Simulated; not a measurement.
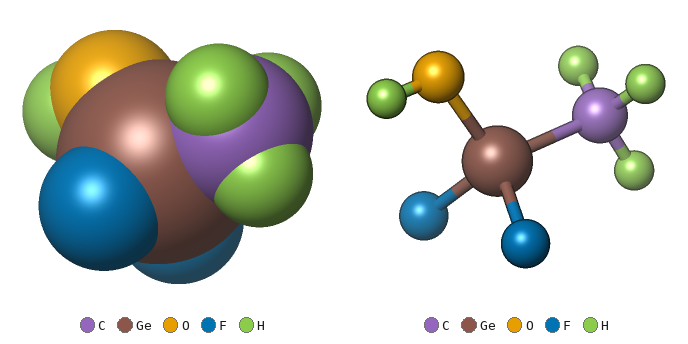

Both panels show the same species.

What does the picture show?

It has 9 atoms: 1 carbon, 4 hydrogen, 2 fluorine, 1 germanium and 1 oxygen (CH4F2GeO). Its SMILES string is `[CH3][Ge]([OH])([F])[F]`. The point group is Cs. Coordination: 1 C tetrahedral; 1 Ge tetrahedral; 1 O bent.

More results for the same structure follow; atom numbers are the same in all pictures, views and colours differ. The computed structure is the end point of a PBE0-D4/def2-TZVP optimisation.

### Geometry

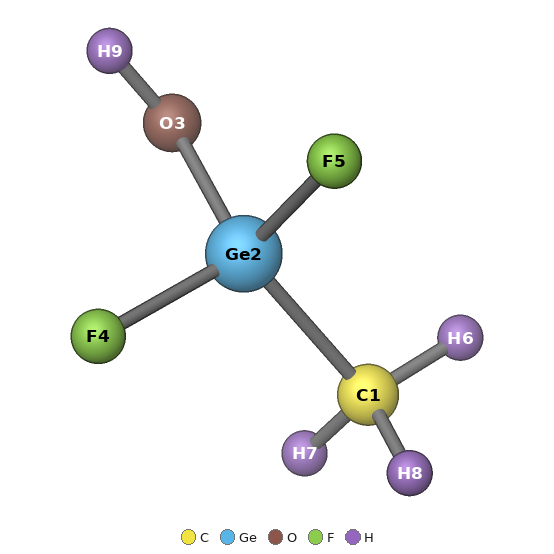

The atoms are numbered.

What are the angles Ge2–C1–H6, Ge2–C1–H8, C1–Ge2–O3, C1–Ge2–F4, O3–Ge2–F4, F4–Ge2–F5, Ge2–O3–H9?

| angle | degrees |
| --- | --- |
| Ge2–C1–H6 | 109.4 |
| Ge2–C1–H8 | 109.3 |
| C1–Ge2–O3 | 112.4 |
| C1–Ge2–F4 | 112.2 |
| O3–Ge2–F4 | 108.3 |
| F4–Ge2–F5 | 102.8 |
| Ge2–O3–H9 | 113.6 |

### Thermal motion

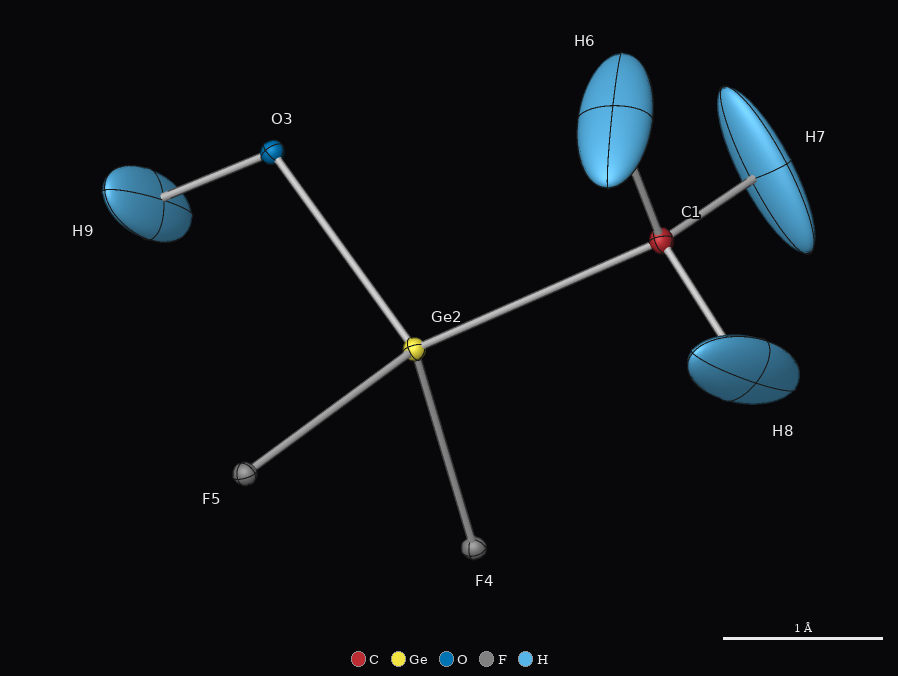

Displacement ellipsoids at the 50 % level, from the internal vibrations of the free molecule (harmonic, no overall translation or rotation; no half-axis is drawn under 0.075 Å). Vibrations computed with RKS PBE0-D4/def2-TZVP. Temperature: 100 K.

List U_eq and the three principal root-mean-square amplitudes for each kind of atom.

| atom | U_eq (Å²) | rms amplitudes (Å) |
| --- | --- | --- |
| C1 | 0.0028 | 0.044, 0.056, 0.057 |
| Ge2 | 0.00033 | 0.017, 0.019, 0.019 |
| O3 | 0.0022 | 0.038, 0.051, 0.052 |
| F4, F5 | 0.0021 | 0.035, 0.046, 0.054 |
| H6, H7 | 0.0596 | 0.087, 0.154, 0.384 |
| H8 | 0.0598 | 0.086, 0.154, 0.385 |
| H9 | 0.0444 | 0.079, 0.151, 0.323 |

### Levels of theory compared

Program: an electronic-structure code.

At this fixed geometry, give HOMO energy (eV), dipole (D) at these levels: B3LYP-D4/def2-TZVPP; PBE-D4/def2-TZVPP; r2SCAN-D4/def2-TZVPP; ωB97M-V/def2-TZVPP.

```tsv
level	HOMO energy (eV)	dipole (D)
B3LYP-D4/def2-TZVPP	−9.45	1.98
PBE-D4/def2-TZVPP	−7.90	1.91
r2SCAN-D4/def2-TZVPP	−8.34	1.95
ωB97M-V/def2-TZVPP	−12.26	1.95
```

### Charges

The questions are on Mulliken charges. Level of theory: RKS r2SCAN-D4/def2-TZVPP.

Which atom carries the highest charge (most positive or least negative)?

Ge2 (0.95 e).

And the lowest?

O3 (−0.43 e).

Give the Mulliken charges atom by atom.

```csv
atom,value (e)
C1,−0.30
Ge2,0.95
O3,−0.43
F4,−0.37
F5,−0.37
H6,0.10
H7,0.10
H8,0.10
H9,0.20
```

Mulliken values depend strongly on the basis set and can even reverse the polarity of a bond.

Wall times with 9 atoms in the input: PBE-D4/def2-TZVPP single point, 1.9 s; r2SCAN-D4/def2-TZVPP single point, 3.3 s; B3LYP-D4/def2-TZVPP single point, 3.9 s; wB97M-V/def2-TZVPP single point, 7.5 s; PBE0-D4/def2-TZVP relaxation, 28 s; PBE0-D4/def2-TZVP vibrational analysis, 1.7 min. They ran on 4 threads (processor not recorded). Each time covers all that its run computed. The program was a development build.
